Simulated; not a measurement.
# Ru(0001): molecular dynamics, part 2 of 3

Aim: see how the atoms of the slab or sheet move when hot. The start is relaxed first. Runs: 90 steps of 4.5 fs at constant energy, with velocities drawn for 600 K; 140 steps of 4.5 fs at constant energy, with velocities drawn for 450 K. The slab cell is 2×2, 4 layers thick.

DFT r2SCAN, plane waves, PAW, scalar-relativistic, no spin polarisation. Earlier steps stand in the parts before.

## Step 6: The trajectory

One step in 7; energies are changes from step 0; msd is the mean square displacement from the start, of the atoms that may move:

| time (fs) | T (K) | potential energy change (meV/atom) | total energy change (meV/atom) | msd Ru (Å²) |
| --- | --- | --- | --- | --- |
| 0.0 | 600 | 0.0 | 0.00 | 0.000 |
| 31.5 | 170 | 41.9 | 0.25 | 0.010 |
| 63.0 | 347 | 24.6 | 0.07 | 0.012 |
| 94.5 | 410 | 18.5 | 0.10 | 0.012 |
| 126.0 | 188 | 40.1 | 0.19 | 0.020 |
| 157.5 | 308 | 28.4 | 0.12 | 0.020 |
| 189.0 | 333 | 25.9 | 0.10 | 0.020 |
| 220.5 | 264 | 32.8 | 0.18 | 0.020 |
| 252.0 | 403 | 19.2 | 0.05 | 0.015 |
| 283.5 | 236 | 35.5 | 0.18 | 0.015 |
| 315.0 | 353 | 24.0 | 0.11 | 0.011 |
| 346.5 | 394 | 20.0 | 0.09 | 0.010 |
| 378.0 | 271 | 32.0 | 0.11 | 0.014 |
| 405.0 | 248 | 34.3 | 0.18 | 0.012 |

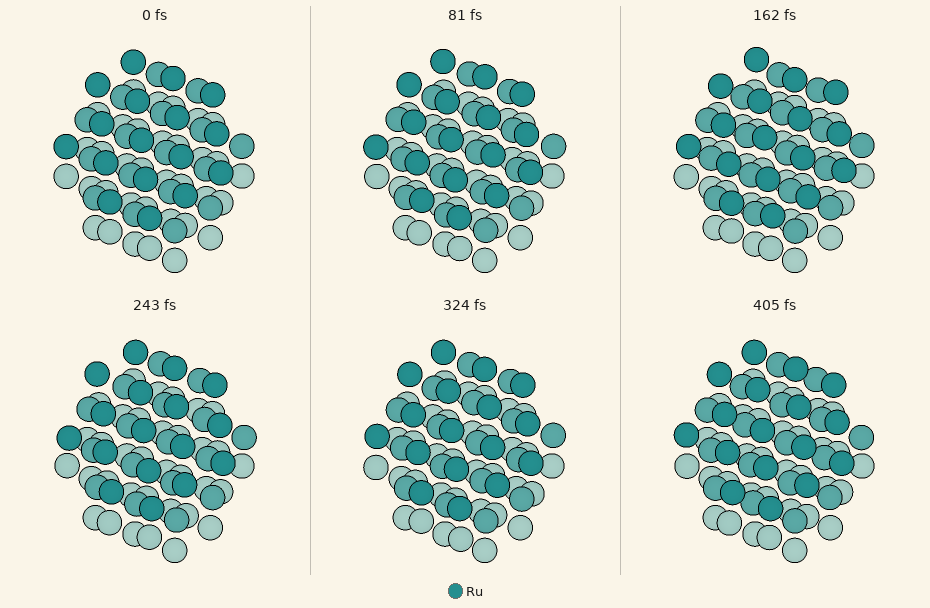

The system at six times, viewed from above, slightly tilted. Each atom of the cell is drawn once, with copies of the slab's atoms added to fill out the patch; deeper layers are paler. Atoms are followed across the cell's faces.

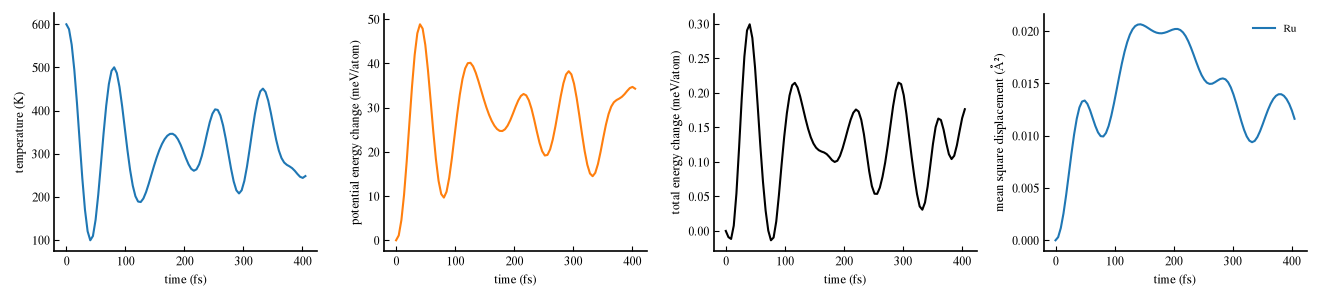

Traces against time; each panel has its own scale.

## Step 7: Snapshots as a file

Positions (Å) and forces (eV/Å):

```xyz
16
Lattice="5.400 0.000 0.000 2.700 4.677 0.000 0.000 0.000 19.415" Properties=species:S:1:pos:R:3:forces:R:3 pbc="T T T" time_fs=67.5 T=411 dE=0.2933
Ru    0.000    1.559    1.000    0.000    0.120    0.437
Ru    2.700    1.559    1.000    0.054    0.393    0.043
Ru    1.350    3.897    1.000   -0.009    0.077    0.272
Ru    4.050    3.897    1.000   -0.382   -0.208    0.104
Ru   -0.025    0.007    3.058   -0.010    0.017   -0.305
Ru    2.640    0.041    3.013    0.569   -0.285    0.594
Ru    1.377    2.412    3.062   -0.410   -0.685   -0.317
Ru    4.058    2.339    3.049   -0.484    0.232   -0.475
Ru   -0.071    1.575    5.188    0.033   -0.131    0.563
Ru    2.624    1.514    5.212    0.321    0.416    0.383
Ru    1.218    3.892    5.245    0.772   -0.059   -0.203
Ru    3.964    3.865    5.238    0.430    0.435   -0.073
Ru    0.010    0.089    7.264   -0.493   -0.810   -0.048
Ru    2.643    0.012    7.327   -0.344   -0.136   -0.744
Ru    1.266    2.175    7.284    0.348    1.459   -0.149
Ru    4.085    2.390    7.272   -0.395   -0.836   -0.082
16
Lattice="5.400 0.000 0.000 2.700 4.677 0.000 0.000 0.000 19.415" Properties=species:S:1:pos:R:3:forces:R:3 pbc="T T T" time_fs=135.0 T=211 dE=0.6061
Ru    0.000    1.559    1.000   -0.444    0.178    0.020
Ru    2.700    1.559    1.000   -0.202   -0.015    0.177
Ru    1.350    3.897    1.000   -0.123   -0.084    0.041
Ru    4.050    3.897    1.000    0.055    0.100    0.083
Ru   -0.051    0.015    3.024    0.165    0.018    0.339
Ru    2.738   -0.004    3.124   -0.782    0.331   -0.720
Ru    1.279    2.312    2.980    0.621    0.290    0.772
Ru    3.952    2.383    2.994    0.741   -0.609    0.807
Ru   -0.103    1.554    5.318    0.692    0.253   -0.903
Ru    2.662    1.598    5.338   -0.279   -0.270   -1.220
Ru    1.360    3.847    5.222   -0.867    0.555    0.174
Ru    4.020    3.956    5.208   -0.226   -1.146    0.299
Ru   -0.112   -0.011    7.308   -0.011    0.248   -0.035
Ru    2.464    0.016    7.291    1.139    0.100    0.339
Ru    1.254    2.387    7.295   -0.271   -0.731    0.064
Ru    3.983    2.171    7.355   -0.206    0.781   -0.238
16
Lattice="5.400 0.000 0.000 2.700 4.677 0.000 0.000 0.000 19.415" Properties=species:S:1:pos:R:3:forces:R:3 pbc="T T T" time_fs=202.5 T=290 dE=0.4834
Ru    0.000    1.559    1.000    0.162    0.102    0.316
Ru    2.700    1.559    1.000   -0.103   -0.037    0.238
Ru    1.350    3.897    1.000   -0.299   -0.116    0.799
Ru    4.050    3.897    1.000   -0.086   -0.185    0.499
Ru   -0.019    0.003    3.083   -0.161   -0.284   -0.589
Ru    2.589    0.025    3.001    1.131   -0.366    0.464
Ru    1.341    2.305    3.085   -0.373    0.466   -0.902
Ru    4.070    2.273    3.120   -0.529    0.636   -0.999
Ru    0.004    1.554    5.213   -0.812   -0.394    0.690
Ru    2.624    1.575    5.185   -0.121   -0.526    1.052
Ru    1.256    3.971    5.254    0.263   -1.109   -0.327
Ru    3.989    3.770    5.294   -0.185    1.578   -0.715
Ru   -0.224    0.000    7.316    0.309    0.096   -0.323
Ru    2.642    0.038    7.288   -0.362   -0.389   -0.115
Ru    1.197    2.335    7.302    0.521    0.338   -0.591
Ru    3.869    2.223    7.281    0.647    0.190    0.502
16
Lattice="5.400 0.000 0.000 2.700 4.677 0.000 0.000 0.000 19.415" Properties=species:S:1:pos:R:3:forces:R:3 pbc="T T T" time_fs=270.0 T=335 dE=0.4129
Ru    0.000    1.559    1.000   -0.049   -0.281   -0.020
Ru    2.700    1.559    1.000   -0.216   -0.171   -0.117
Ru    1.350    3.897    1.000   -0.126   -0.014   -0.733
Ru    4.050    3.897    1.000   -0.046    0.147   -0.469
Ru   -0.015   -0.062    3.000    0.021    0.913    0.403
Ru    2.724   -0.037    3.022   -0.630    0.513    0.032
Ru    1.322    2.384    2.985   -0.017   -0.963    0.436
Ru    4.016    2.352    2.982    0.100   -0.322    0.918
Ru   -0.153    1.477    5.230    0.486    0.682   -0.595
Ru    2.574    1.441    5.243    0.566    0.937   -0.700
Ru    1.199    3.817    5.179    0.443    0.614    0.424
Ru    3.899    3.948    5.176    0.434   -1.247    0.437
Ru   -0.158    0.045    7.237   -0.035   -0.584    0.311
Ru    2.706   -0.037    7.280   -0.302    0.162   -0.301
Ru    1.296    2.336    7.186   -0.620    0.073    0.749
Ru    3.957    2.340    7.275   -0.009   -0.461   -0.776
16
Lattice="5.400 0.000 0.000 2.700 4.677 0.000 0.000 0.000 19.415" Properties=species:S:1:pos:R:3:forces:R:3 pbc="T T T" time_fs=337.5 T=443 dE=0.2442
Ru    0.000    1.559    1.000   -0.446    0.028   -0.499
Ru    2.700    1.559    1.000    0.067   -0.015   -0.163
Ru    1.350    3.897    1.000    0.015    0.022    0.207
Ru    4.050    3.897    1.000   -0.133    0.107    0.226
Ru   -0.034    0.069    2.997   -0.004   -1.033    0.058
Ru    2.700    0.018    3.044   -0.470   -0.310   -0.392
Ru    1.304    2.259    3.030    0.135    1.113   -0.065
Ru    3.975    2.356    3.056    0.547   -0.144   -0.958
Ru   -0.102    1.554    5.147    0.991   -0.377    0.475
Ru    2.649    1.574    5.156   -0.518   -0.469    0.543
Ru    1.324    3.853    5.176   -0.371    0.009   -0.067
Ru    3.973    3.852    5.162    0.177    0.516   -0.160
Ru   -0.031   -0.068    7.188    0.037    0.172    0.009
Ru    2.574   -0.107    7.173    0.365    0.203    0.348
Ru    1.203    2.342    7.259    0.143   -0.065   -0.841
Ru    4.055    2.339    7.155   -0.532    0.243    1.278
16
Lattice="5.400 0.000 0.000 2.700 4.677 0.000 0.000 0.000 19.415" Properties=species:S:1:pos:R:3:forces:R:3 pbc="T T T" time_fs=405.0 T=248 dE=0.5486
Ru    0.000    1.559    1.000    0.112   -0.267   -0.469
Ru    2.700    1.559    1.000    0.209    0.065   -0.226
Ru    1.350    3.897    1.000   -0.106    0.503   -0.527
Ru    4.050    3.897    1.000   -0.364   -0.253   -0.648
Ru   -0.036   -0.046    3.000    0.246    0.615    0.032
Ru    2.593    0.002    2.969    1.388    0.170    0.579
Ru    1.343    2.427    3.027   -0.129   -1.326    0.034
Ru    4.093    2.283    2.974   -0.900    0.348    1.063
Ru    0.143    1.529    5.200   -2.081    0.115   -0.652
Ru    2.679    1.571    5.198    0.598   -0.096   -0.219
Ru    1.345    3.970    5.146    0.113   -0.704    0.599
Ru    4.098    3.854    5.139   -0.276    0.100    0.767
Ru    0.035   -0.120    7.185   -0.287    0.354    0.324
Ru    2.618   -0.078    7.201   -0.086   -0.275    0.272
Ru    1.175    2.312    7.238    0.922    0.550    0.376
Ru    3.976    2.352    7.271    0.640    0.101   -1.304
```

Reading of run 1. The temperature starts at 600 K and averages 314 K in the second half, where it ranges from 208 to 451 K. About half is expected from a start at a minimum: kinetic energy passes into potential energy until both shares match. The total energy strays from its start by at most 0.30 meV/atom, 1.0 % of the mean kinetic energy, which is good for a step of 4.5 fs. The farthest move is 0.26 Å, against a mean nearest distance of 2.6 Å at the start: no atom has changed site so far.

## Step 8: Run 2

140 steps of 4.5 fs at constant energy, with velocities drawn for 450 K, starting from the last frame of an earlier run, with new velocities.

Input file input.yaml:

```yaml
accuracy: low
crystal:
  lattice:
    - [5.4, 0.0, 0.0]
    - [2.7, 4.676537, 0.0]
    - [0.0, 0.0, 19.4152]
  atoms:
    - { symbol: Ru, position: [-0.16666667, 0.33333334, 0.051506] }
    - { symbol: Ru, position: [0.33333332, 0.33333334, 0.051506] }
    - { symbol: Ru, position: [-0.16666668, 0.83333335, 0.051506] }
    - { symbol: Ru, position: [0.33333331, 0.83333335, 0.051506] }
    - { symbol: Ru, position: [-0.00171608, -0.0097569, 0.15454074] }
    - { symbol: Ru, position: [0.48005594, 0.00042156, 0.15291336] }
    - { symbol: Ru, position: [-0.01075659, 0.51888731, 0.15591237] }
    - { symbol: Ru, position: [0.51382071, 0.48824797, 0.15318728] }
    - { symbol: Ru, position: [-0.13706552, 0.3269461, 0.26784562] }
    - { symbol: Ru, position: [0.32804323, 0.3359848, 0.26771102] }
    - { symbol: Ru, position: [-0.17532442, 0.84896719, 0.2650421] }
    - { symbol: Ru, position: [0.34679318, 0.82409063, 0.26466813] }
    - { symbol: Ru, position: [0.01932724, -0.02569498, 0.37009256] }
    - { symbol: Ru, position: [0.49317245, -0.0166448, 0.3709085] }
    - { symbol: Ru, position: [-0.02964981, 0.4943201, 0.37281754] }
    - { symbol: Ru, position: [0.48475477, 0.50295017, 0.37451635] }
basis:
  ecutwfc: 500.0
kpoints:
  mp_grid: { grid: [2, 2, 1] }
hamiltonian:
  xc: r2scan
scf:
  occupations: { method: fermi_dirac, width: 0.05 }
  lower_state_search: "off"
md:
  timestep: 4.5
  n_steps: 140
  ensemble: nve
  temperature: 450.0
  initial_velocities: maxwell_boltzmann
  seed: 504495
  constraints: [{ sites: [0, 1, 2, 3] }]
```

Launch:

```sh
> dft run input.yaml --threads 4 --pin off --max-ram 10240MiB --backend cpu --events-out ev --progress --plain --runs-dir out
```

What it wrote (excerpt; [...] marks lines left out):

```text
Warning: md: disabling space-group detection — thermal motion breaks the input geometry's symmetry, so no spatial operation reduces the k-mesh or symmetrises the density; time reversal is kept, so that k and −k are solved as one point where they differ and the mesh holds both, and exact [...]
settings of this run that can trade accuracy for cost: accuracy: low. Do not mix this run's numbers with those of runs without the same settings; the input reference describes each key
Warning: RAYON_NUM_THREADS=4 ignored (pool sized by the plan → 4); use --threads N
[...]
Pseudopotentials: kind: paw
[...]
md step    18: t =    81.00 fs  T =   407.7 K  F+E_penalty+E_count = -94242.80397789 eV  E_kin = 0.632328 eV  conserved = -94242.17164966 eV  (6 SCF iters)
[...]
md step    27: t =   121.50 fs  T =   405.4 K  F+E_penalty+E_count = -94242.80068371 eV  E_kin = 0.628831 eV  conserved = -94242.17185224 eV  (6 SCF iters)
[...]
md step    34: t =   153.00 fs  T =   483.4 K  F+E_penalty+E_count = -94242.92283002 eV  E_kin = 0.749811 eV  conserved = -94242.17301877 eV  (6 SCF iters)
md step    35: t =   157.50 fs  T =   496.1 K  F+E_penalty+E_count = -94242.94263785 eV  E_kin = 0.769496 eV  conserved = -94242.17314164 eV  (6 SCF iters)
```

## Step 9: The output, continued: dynamics from the last frame of the run before

Output, continued (excerpt; [...] marks lines left out):

```text
md step    36: t =   162.00 fs  T =   499.7 K  F+E_penalty+E_count = -94242.94813738 eV  E_kin = 0.775090 eV  conserved = -94242.17304697 eV  (6 SCF iters)
[...]
md step    57: t =   256.50 fs  T =   381.7 K  F+E_penalty+E_count = -94242.76398766 eV  E_kin = 0.592062 eV  conserved = -94242.17192525 eV  (6 SCF iters)
[...]
  atom   7  Ru     0.47494633     1.60027108    -0.50320103
  atom   8  Ru     1.52663227    -0.86382211     1.29977738
[...]
--- MD trajectory: 140 steps, t = 0.0 → 630.0 fs ---
  final state: T = 363.3 K   F+E_penalty+E_count = -94242.73497703 eV   E_kin = 0.563528 eV
  conserved energy: peak-to-peak 5.194e-3 eV (3.246e-4 eV/atom) over 630.0 fs
settings of this run that can trade accuracy for cost: accuracy: low. Do not mix this run's numbers with those of runs without the same settings; the input reference describes each key
```

Run time: 27 min. Hardware: 4 threads of Arm Neoverse V2, shared host; peak memory 2.4 GiB.

## Step 10: Frames and traces

One step in 6; energies are changes from step 0; msd is the mean square displacement from the start, of the atoms that may move:

| time (fs) | T (K) | potential energy change (meV/atom) | total energy change (meV/atom) | msd Ru (Å²) |
| --- | --- | --- | --- | --- |
| 0.0 | 450 | 0.0 | 0.00 | 0.000 |
| 27.0 | 357 | 9.0 | 0.05 | 0.006 |
| 54.0 | 460 | -1.0 | -0.06 | 0.019 |
| 81.0 | 408 | 4.1 | 0.04 | 0.031 |
| 108.0 | 448 | 0.1 | -0.05 | 0.033 |
| 135.0 | 400 | 4.9 | 0.06 | 0.028 |
| 162.0 | 500 | -4.9 | -0.04 | 0.024 |
| 189.0 | 419 | 3.0 | 0.04 | 0.029 |
| 216.0 | 455 | -0.5 | -0.02 | 0.033 |
| 243.0 | 425 | 2.5 | 0.02 | 0.038 |
| 270.0 | 336 | 11.1 | 0.04 | 0.042 |
| 297.0 | 318 | 12.8 | 0.07 | 0.042 |
| 324.0 | 469 | -1.9 | -0.06 | 0.036 |
| 351.0 | 361 | 8.7 | 0.05 | 0.031 |
| 378.0 | 400 | 4.9 | 0.01 | 0.024 |
| 405.0 | 569 | -11.5 | -0.04 | 0.018 |
| 432.0 | 451 | -0.1 | -0.04 | 0.023 |
| 459.0 | 254 | 19.1 | 0.14 | 0.028 |
| 486.0 | 556 | -10.4 | -0.18 | 0.022 |
| 513.0 | 364 | 8.4 | 0.06 | 0.022 |
| 540.0 | 381 | 6.7 | -0.02 | 0.023 |
| 567.0 | 465 | -1.5 | -0.01 | 0.023 |
| 594.0 | 513 | -6.1 | -0.03 | 0.025 |
| 621.0 | 412 | 3.7 | 0.01 | 0.029 |
| 630.0 | 363 | 8.5 | 0.06 | 0.030 |

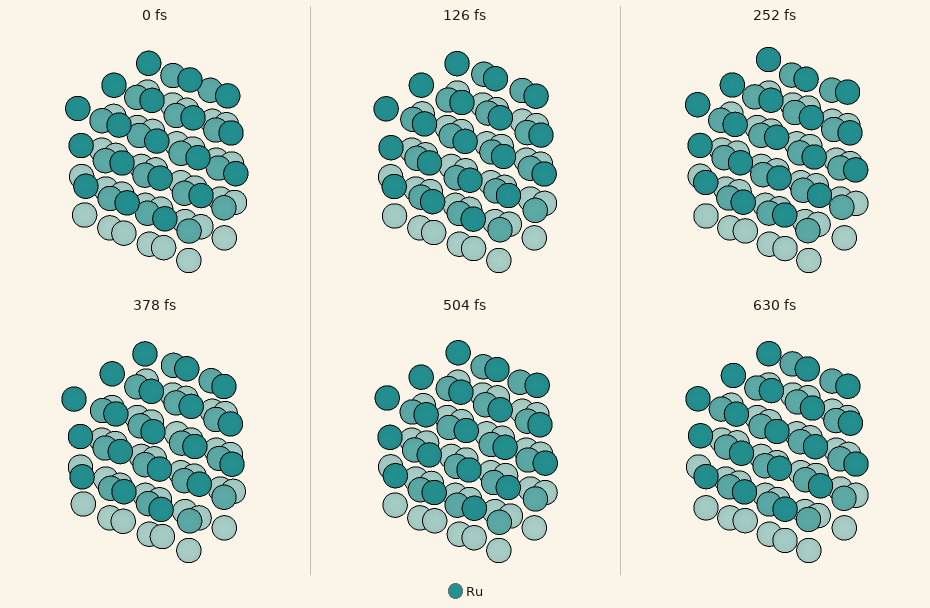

Six frames of the run, seen from above, slightly tilted. Each atom of the cell is drawn once, with copies of the slab's atoms added to fill out the patch; deeper layers are paler. Atoms are followed across the cell's faces.

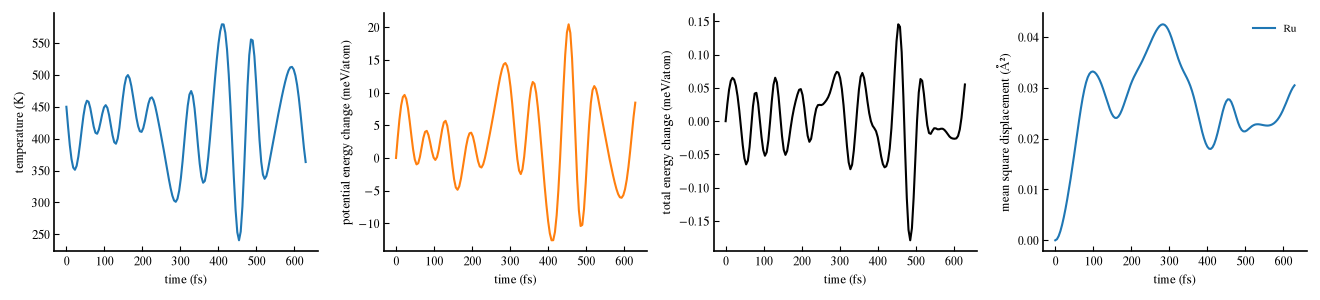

Time series of the run, each on its own scale.

(Part 2 of 3 ends here.)
